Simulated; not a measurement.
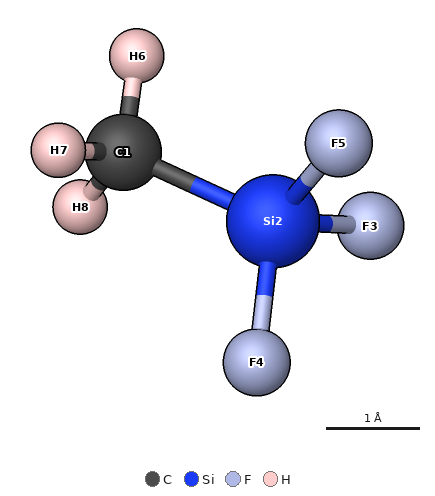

*The starting structure (ball-and-stick view, seen at a tilt; atoms are numbered from 1 in the order of the input).*

Bond lengths as drawn: C–H 1.11 Å, C–Si 1.84 Å and F–Si 1.62 Å.

## Geometry relaxation, with input and output: CH3F3Si

System: CH3F3Si, SMILES C[Si](F)(F)F.
Method: RKS PBE0-D4/def2-TZVPP.

Figures and captions count atoms from 1; the log counts them from 0 in places.

Output
```
The last accepted step is kept in [file] (removed where the run ends without a failure and the disk answers)
Engine: dft, aarch64-unknown-linux-gnu
Functional definition: PBE0
  parameter a = 0.25
  parameter kappa = 0.804
  parameter beta = 0.06672455060314922
  exchange = (1 - a)*pbe_x(kappa = kappa, mu = beta*pi^2/3) + a*exact_x
  correlation = pbe_c(beta = beta)
1116 factors; their error is unknown
mean field evaluation 1: about -17105.2364 eV, gradient 6.5e1 eV
mean field evaluation 2: about -17101.9049 eV, gradient 8.1e1 eV
mean field evaluation 4: about -17112.2604 eV, gradient 2.2e0 eV
mean field evaluation 8: about -17112.2689 eV, gradient 3.6e-2 eV
mean field evaluation 16: about -17112.3126 eV, gradient 3.2e-5 eV
mean field -17112.31260818 eV, -628.8658892087 hartree, gradient 3.2e-5 eV, S^2 0.000000; 0 other end points of the search recorded, 0 dependent functions left out
the calculation of the forces begins
reference -17112.31263238 eV, -628.8658900980 hartree; 25, 25 occupied and 183, 183 virtual orbitals, 1116 factors
relax step   1: F+E_penalty+E_count = -17112.43047683 eV  Δ(F+E_penalty+E_count) = +0.000e0 eV  max|allowed force component| = 1.384e0 eV/Å  Δτ_max = 0.0000 Å  (26 SCF iters, accepted)
these checks for a lower state are left out or cut short: starts, cluster_reference, orbital_swaps, neighbouring_geometries, increment
1116 factors; their error is unknown
mean field -17112.39209027 eV, -628.8688101214 hartree, gradient 1.4e-5 eV, S^2 0.000000; 0 other end points of the search recorded, 0 dependent functions left out
the calculation of the forces begins
reference -17112.39211443 eV, -628.8688110093 hartree; 25, 25 occupied and 183, 183 virtual orbitals, 1116 factors
relax step   2: F+E_penalty+E_count = -17112.51047255 eV  Δ(F+E_penalty+E_count) = -8.000e-2 eV  max|allowed force component| = 8.221e-1 eV/Å  Δτ_max = 0.0208 Å  (29 SCF iters, accepted)
these checks for a lower state are left out or cut short: starts, cluster_reference, orbital_swaps, neighbouring_geometries, increment
1116 factors; their error is unknown
mean field -17112.38363322 eV, -628.8684993307 hartree, gradient 9.7e-6 eV, S^2 0.000000; 0 other end points of the search recorded, 0 dependent functions left out
the calculation of the forces begins
reference -17112.38365745 eV, -628.8685002212 hartree; 25, 25 occupied and 183, 183 virtual orbitals, 1116 factors
relax step   3: F+E_penalty+E_count = -17112.50227105 eV  Δ(F+E_penalty+E_count) = +8.202e-3 eV  max|allowed force component| = 1.699e0 eV/Å  Δτ_max = 0.0430 Å  (28 SCF iters, rejected (line search))
these checks for a lower state are left out or cut short: starts, cluster_reference, orbital_swaps, neighbouring_geometries, increment
1116 factors; their error is unknown
mean field evaluation 32: about -17112.3726 eV, gradient 2.3e0 eV
mean field -17112.42476787 eV, -628.8700110012 hartree, gradient 1.3e-5 eV, S^2 0.000000; 0 other end points of the search recorded, 0 dependent functions left out
the calculation of the forces begins
reference -17112.42479208 eV, -628.8700118908 hartree; 25, 25 occupied and 183, 183 virtual orbitals, 1116 factors
relax step   4: F+E_penalty+E_count = -17112.54363194 eV  Δ(F+E_penalty+E_count) = -3.316e-2 eV  max|allowed force component| = 5.407e-2 eV/Å  Δτ_max = 0.0213 Å  (30 SCF iters, accepted)
these checks for a lower state are left out or cut short: starts, cluster_reference, orbital_swaps, neighbouring_geometries, increment
1116 factors; their error is unknown
mean field -17112.42482605 eV, -628.8700131391 hartree, gradient 1.3e-5 eV, S^2 0.000000; 0 other end points of the search recorded, 0 dependent functions left out
the calculation of the forces begins
reference -17112.42485026 eV, -628.8700140291 hartree; 25, 25 occupied and 183, 183 virtual orbitals, 1116 factors
relax step   5: F+E_penalty+E_count = -17112.54372879 eV  Δ(F+E_penalty+E_count) = -9.686e-5 eV  max|allowed force component| = 1.102e-1 eV/Å  Δτ_max = 0.0028 Å  (30 SCF iters, accepted)
these checks for a lower state are left out or cut short: starts, cluster_reference, orbital_swaps, neighbouring_geometries, increment
1116 factors; their error is unknown
mean field -17112.42501641 eV, -628.8700201347 hartree, gradient 1.3e-5 eV, S^2 0.000000; 0 other end points of the search recorded, 0 dependent functions left out
the calculation of the forces begins
reference -17112.42504062 eV, -628.8700210245 hartree; 25, 25 occupied and 183, 183 virtual orbitals, 1116 factors
relax step   6: F+E_penalty+E_count = -17112.54389914 eV  Δ(F+E_penalty+E_count) = -1.703e-4 eV  max|allowed force component| = 6.848e-3 eV/Å  Δτ_max = 0.0026 Å  (30 SCF iters, accepted)
these checks for a lower state are left out or cut short: starts, cluster_reference, orbital_swaps, neighbouring_geometries, increment
1116 factors; their error is unknown
mean field -17112.42501441 eV, -628.8700200614 hartree, gradient 5.1e-5 eV, S^2 0.000000; 0 other end points of the search recorded, 0 dependent functions left out
the calculation of the forces begins
reference -17112.42503862 eV, -628.8700209511 hartree; 25, 25 occupied and 183, 183 virtual orbitals, 1116 factors
relax step   7: F+E_penalty+E_count = -17112.54390126 eV  Δ(F+E_penalty+E_count) = -2.120e-6 eV  max|allowed force component| = 3.560e-3 eV/Å  Δτ_max = 0.0004 Å  (18 SCF iters, accepted)
these checks for a lower state are left out or cut short: starts, cluster_reference, orbital_swaps, neighbouring_geometries, increment
1116 factors; their error is unknown
mean field -17112.42501413 eV, -628.8700200510 hartree, gradient 1.2e-5 eV, S^2 0.000000; 0 other end points of the search recorded, 0 dependent functions left out
the calculation of the forces begins
reference -17112.42503834 eV, -628.8700209408 hartree; 25, 25 occupied and 183, 183 virtual orbitals, 1116 factors
relax step   8: F+E_penalty+E_count = -17112.54390169 eV  Δ(F+E_penalty+E_count) = -4.340e-7 eV  max|allowed force component| = 4.914e-5 eV/Å  Δτ_max = 0.0001 Å  (19 SCF iters, accepted)
1116 factors; their error is unknown
mean field evaluation 64: about -17102.5859 eV, gradient 7.8e1 eV
```

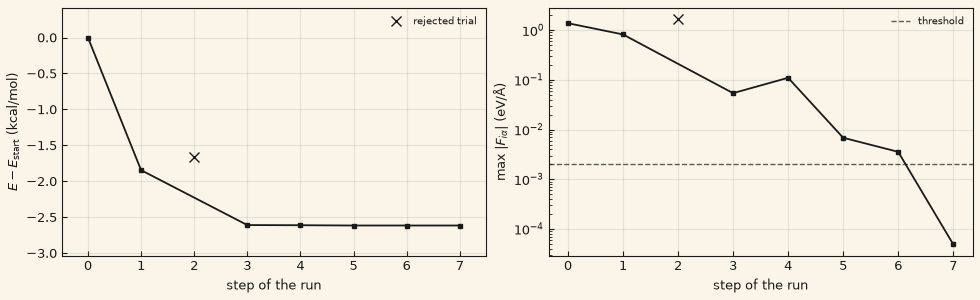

*Progress of the relaxation, step by step (the first geometry is step 0 here and step 1 in the log).*

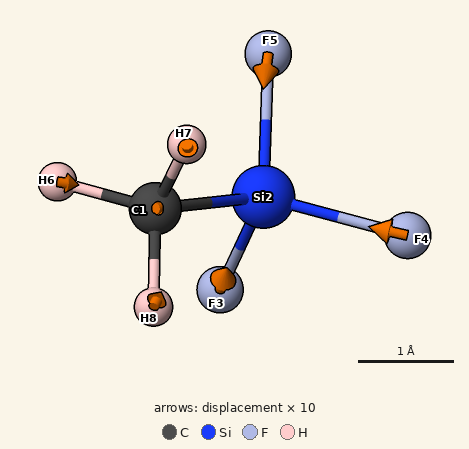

*The starting structure with the displacements as orange arrows, magnified 10 times (ball-and-stick view, seen at a tilt). The two geometries are laid on each other by the best rigid fit.*

After 7 geometry steps the energy has fallen by 2.62 kcal/mol. The largest force component goes from 1.4 to under 0.0001 eV/Å. The line search rejected the trial step at point 2 (counted from 0) and went back. The largest moves after the best rigid fit, 0.044 Å, are those of F3, F4 and F5. By element the largest moves are F 0.044 Å, H 0.025 Å, C 0.013 Å, Si 0.004 Å. Among the contacts that change: Si2–F3 1.621 → 1.579 Å, C1–H6 1.108 → 1.091 Å, C1–Si2 1.844 → 1.828 Å. (Atoms are counted from 1 in the order of the input.)

```
mean field -17112.42501413 eV, -628.8700200510 hartree, gradient 2.9e-5 eV, S^2 0.000000; 1 other end points of the search recorded, 0 dependent functions left out
the calculation of the forces begins
reference -17112.42503834 eV, -628.8700209408 hartree; 25, 25 occupied and 183, 183 virtual orbitals, 1116 factors
Total energy: -17112.54392590 eV, -628.8743899781 hartree
Atom 0 at     1.887802    -0.265392     0.054235 Å, force     0.000009    -0.000011    -0.000006 eV/Å
Atom 1 at     0.079029    -0.009309     0.001279 Å, force    -0.000049    -0.000016     0.000022 eV/Å
Atom 2 at    -0.614586    -0.951213    -1.059104 Å, force    -0.000016    -0.000020    -0.000019 eV/Å
Atom 3 at    -0.290599     1.476127    -0.385450 Å, force     0.000008     0.000012    -0.000019 eV/Å
Atom 4 at    -0.595223    -0.306829     1.397550 Å, force    -0.000015     0.000008     0.000032 eV/Å
Atom 5 at     2.120692    -1.296757     0.323179 Å, force     0.000000     0.000043    -0.000028 eV/Å
Atom 6 at     2.346346     0.394523     0.792156 Å, force     0.000020    -0.000026    -0.000012 eV/Å
Atom 7 at     2.332889    -0.054819    -0.919334 Å, force     0.000042     0.000010     0.000030 eV/Å
Dipole moment:     0.495509    -0.070154     0.014503 e Å
```

Trajectory as extended XYZ (Å, eV, eV/Å), 8 frames, from step=1 to step=8
```
8
Properties=species:S:1:pos:R:3:forces:R:3 step=1 energy=-17112.43048
C     1.9004   -0.2672    0.0546    0.2114  -0.0299   0.0054
Si    0.0751   -0.0087    0.0012   -1.1308   0.1603  -0.0331
F    -0.6391   -0.9744   -1.0867    0.6281   0.8820   0.9897
F    -0.3069    1.5154   -0.3955    0.3259  -1.3842   0.3604
F    -0.6193   -0.3136    1.4333    0.6102   0.2805  -1.3042
H     2.1372   -1.3145    0.3279   -0.1419   0.5192  -0.1354
H     2.3664    0.4030    0.8038   -0.2547  -0.3262  -0.3695
H     2.3527   -0.0536   -0.9341   -0.2483  -0.1017   0.4868
8
Properties=species:S:1:pos:R:3:forces:R:3 step=2 energy=-17112.51047
C     1.8956   -0.2665    0.0545   -0.0021   0.0003  -0.0003
Si    0.0815   -0.0097    0.0014   -0.8034   0.1138  -0.0236
F    -0.6262   -0.9641   -1.0742    0.3841   0.5212   0.5870
F    -0.2977    1.4973   -0.3908    0.2050  -0.8221   0.2140
F    -0.6066   -0.3108    1.4171    0.3734   0.1646  -0.7728
H     2.1265   -1.3027    0.3248   -0.0314   0.1473  -0.0385
H     2.3534    0.3973    0.7960   -0.0637  -0.0946  -0.1054
H     2.3398   -0.0545   -0.9242   -0.0619  -0.0304   0.1396
8
Properties=species:S:1:pos:R:3:forces:R:3 step=3 energy=-17112.50227 accepted=F
C     1.9002   -0.2671    0.0546   -0.9347   0.1323  -0.0273
Si    0.0390   -0.0036    0.0001    1.6992  -0.2408   0.0498
F    -0.6118   -0.9583   -1.0658   -0.2692  -0.0422  -0.0882
F    -0.2858    1.4847   -0.3877   -0.2442   0.1453  -0.0362
F    -0.5924   -0.3098    1.4068   -0.2677   0.0076   0.1015
H     2.1261   -1.2995    0.3238    0.0053  -0.0027   0.0006
H     2.3522    0.3951    0.7937    0.0057   0.0006   0.0016
H     2.3387   -0.0551   -0.9211    0.0057  -0.0002  -0.0018
8
Properties=species:S:1:pos:R:3:forces:R:3 step=4 energy=-17112.54363
C     1.8880   -0.2654    0.0542   -0.0199   0.0028  -0.0006
Si    0.0773   -0.0091    0.0012    0.0314  -0.0044   0.0009
F    -0.6137   -0.9530   -1.0609    0.0057   0.0390   0.0400
F    -0.2892    1.4783   -0.3859   -0.0066  -0.0539   0.0142
F    -0.5943   -0.3077    1.3999    0.0050   0.0143  -0.0541
H     2.1200   -1.2977    0.3236   -0.0014   0.0263  -0.0069
H     2.3459    0.3954    0.7928   -0.0073  -0.0179  -0.0191
H     2.3324   -0.0546   -0.9204   -0.0070  -0.0061   0.0256
8
Properties=species:S:1:pos:R:3:forces:R:3 step=5 energy=-17112.54373
C     1.8855   -0.2651    0.0542    0.1102  -0.0157   0.0033
Si    0.0800   -0.0094    0.0013   -0.0830   0.0117  -0.0025
F    -0.6146   -0.9511   -1.0591    0.0077   0.0034   0.0048
F    -0.2907    1.4760   -0.3854    0.0063  -0.0071   0.0018
F    -0.5953   -0.3068    1.3974    0.0077   0.0006  -0.0059
H     2.1212   -1.2964    0.3232   -0.0147   0.0130  -0.0033
H     2.3468    0.3942    0.7918   -0.0172  -0.0055  -0.0085
H     2.3334   -0.0551   -0.9189   -0.0170  -0.0005   0.0103
8
Properties=species:S:1:pos:R:3:forces:R:3 step=6 energy=-17112.54390
C     1.8881   -0.2654    0.0542   -0.0068   0.0010  -0.0003
Si    0.0791   -0.0093    0.0013    0.0009  -0.0002   0.0001
F    -0.6149   -0.9510   -1.0590    0.0015  -0.0018  -0.0015
F    -0.2910    1.4760   -0.3854    0.0021   0.0018  -0.0005
F    -0.5955   -0.3068    1.3974    0.0016  -0.0008   0.0021
H     2.1209   -1.2968    0.3232    0.0003   0.0005  -0.0001
H     2.3466    0.3946    0.7922    0.0002  -0.0004  -0.0003
H     2.3331   -0.0549   -0.9194    0.0002  -0.0002   0.0005
8
Properties=species:S:1:pos:R:3:forces:R:3 step=7 energy=-17112.54390
C     1.8877   -0.2654    0.0542    0.0012  -0.0002   0.0001
Si    0.0789   -0.0093    0.0013    0.0036  -0.0004   0.0000
F    -0.6146   -0.9512   -1.0591   -0.0007   0.0002   0.0001
F    -0.2906    1.4762   -0.3854   -0.0007   0.0000   0.0000
F    -0.5952   -0.3069    1.3976   -0.0006   0.0001  -0.0002
H     2.1208   -1.2967    0.3232   -0.0009  -0.0001   0.0000
H     2.3464    0.3945    0.7921   -0.0009   0.0002   0.0001
H     2.3330   -0.0549   -0.9193   -0.0010   0.0002  -0.0001
8
Properties=species:S:1:pos:R:3:forces:R:3 step=8 energy=-17112.54390
C     1.8878   -0.2654    0.0542    0.0000   0.0000   0.0000
Si    0.0790   -0.0093    0.0013    0.0000   0.0000   0.0000
F    -0.6146   -0.9512   -1.0591    0.0000   0.0000   0.0000
F    -0.2906    1.4761   -0.3855    0.0000   0.0000   0.0000
F    -0.5952   -0.3068    1.3976    0.0000   0.0000   0.0000
H     2.1207   -1.2968    0.3232    0.0000   0.0000   0.0000
H     2.3463    0.3945    0.7922    0.0000   0.0000   0.0000
H     2.3329   -0.0548   -0.9193    0.0000   0.0000   0.0000
```

This output came from the following input.

Input file
```yaml
crystal:
  periodic: [false, false, false]
  atoms:
    - { symbol: C, position_ang: [1.90038577, -0.26716995, 0.05461046] }
    - { symbol: Si, position_ang: [0.07506856, -0.00874311, 0.00117101] }
    - { symbol: F, position_ang: [-0.63913566, -0.97442424, -1.08672085] }
    - { symbol: F, position_ang: [-0.30691539, 1.51536281, -0.39548137] }
    - { symbol: F, position_ang: [-0.61934775, -0.31363093, 1.43329201] }
    - { symbol: H, position_ang: [2.13720723, -1.31445803, 0.32788769] }
    - { symbol: H, position_ang: [2.36641127, 0.4029722, 0.80380117] }
    - { symbol: H, position_ang: [2.35267597, -0.05357874, -0.93405011] }
basis:
  gaussian: { orbitals: def2-TZVPP }
hamiltonian:
  xc: pbe0
  dispersion: d4
relax:
  f_tol: 0.002
  max_steps: 150
```

Run as:
```bash
dft run input.yaml --threads 4 --pin off --max-ram 10240MiB --backend cpu --events-out ev --progress --plain --runs-dir out
```

Key numbers

```json
{"quantity": "outcome", "value": "converged"}
{"quantity": "total energy", "value": "−17112.5439 eV"}
{"quantity": "mean-field energy", "value": "−17112.4250 eV"}
{"quantity": "SCF solution under orbital rotations", "value": "stable"}
{"quantity": "largest force (length of the vector) at the end", "value": "under 0.001 eV/Å"}
{"quantity": "hardware", "value": "4 threads of Arm Neoverse N1, 98 GiB of memory available, shared host"}
{"quantity": "wall time", "value": "36 s (CPU time 2.3 min)"}
{"quantity": "peak memory", "value": "0.5 GiB"}
```
